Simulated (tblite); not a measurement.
**Run report: C$_{2}$H$_{6}$BrCuS, frequency calculation**

- system: C$_{2}$H$_{6}$BrCuS (Cu(SMe2)Br), SMILES C[S](C)->[Cu][Br]
- method: GFN2-xTB harmonic vibrations, gas phase (tblite 0.8.0)

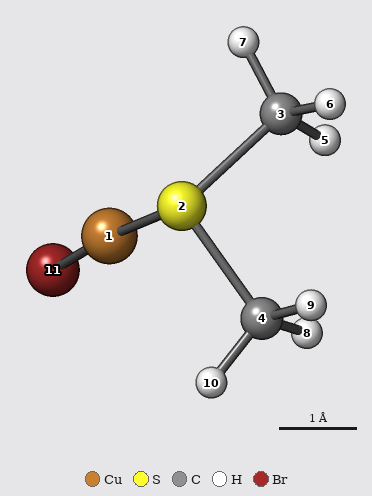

**Figure 1.** The structure (ball-and-stick view, seen at a tilt; atoms are numbered from 1 in the order of the input). Sticks mark near contacts. Bond lengths as drawn: Br–Cu 2.19 Å, Cu–S 2.23 Å, C–H 1.09 Å and C–S 1.82 Å.

Input file
```
{"job": {"kind": "ir", "xc": "GFN2-xTB", "basis": "xTB"}, "charge": 0, "multiplicity": 1}
Cu    -0.199285     1.021070    -1.911551
S     -0.187881     0.907223     0.315296
C      1.397653     0.079559     0.662125
C     -1.312927    -0.487470     0.646665
H      1.502813    -0.804901     0.040638
H      1.423449    -0.184663     1.716009
H      2.188973     0.788831     0.439489
H     -1.050496    -1.339638     0.026683
H     -1.241244    -0.742245     1.700641
H     -2.319681    -0.154009     0.414817
Br    -0.190526     0.921583    -4.102729
```

The first line tells a small driver script what to run in tblite; the rest is the geometry in Å.

Launch command:
```bash
OMP_NUM_THREADS=1 python <driver script> task.json out
```

What the program printed
```
mode    cm-1     km/mol
  1      38.8      6.07
  2      41.1      8.56
  3     116.8      4.00
  4     117.1      3.48
  5     162.8      0.12
  6     166.9      0.44
  7     194.4      0.79
  8     258.5      0.76
  9     330.4     12.58
 10     702.8      2.53
 11     729.6     11.53
 12     890.2      0.45
 13     937.2      0.10
 14     970.8      4.09
 15    1001.3     23.66
 16    1319.7      0.31
 17    1324.9      0.88
 18    1433.6      4.92
 19    1439.0      7.65
 20    1442.0     11.07
 21    1446.1     17.00
 22    3029.8      0.59
 23    3030.9      0.63
 24    3037.7     10.31
 25    3039.3      1.54
 26    3058.5      0.79
 27    3061.2      5.31
ZPE 199.307  H(298)-E 225.554  G(298)-E 105.733 kJ/mol  S 401.88 J/(mol K)
```

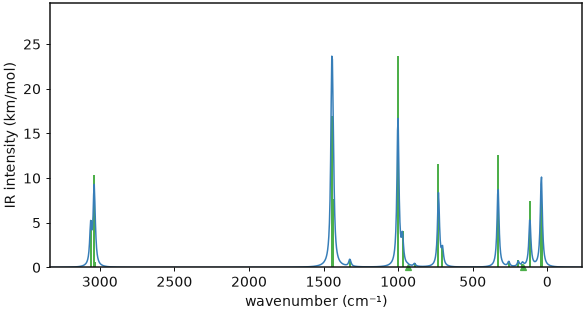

**Figure 2.** Harmonic infrared spectrum, unscaled: sticks (degenerate modes added up, dark ones marked on the axis) with a Lorentzian envelope of 16 cm⁻¹ full width, scaled to the tallest stick. 27 modes from 39 to 3061 cm⁻¹, none imaginary. The strongest line is at 1001 cm⁻¹ (24 km/mol).

Results in brief

| quantity | value |
| --- | --- |
| outcome | converged |
| total energy | −506.3518 eV |
| zero-point energy | 47.6350 kcal/mol |
| hardware | 1 CPU thread, shared host |
| peak memory | 0.18 GiB |

The GFN2-xTB harmonic vibrations run behind this (11 atoms in its input) took 0.26 s of wall time on one thread of Arm Neoverse V2. The machine was shared with other jobs.
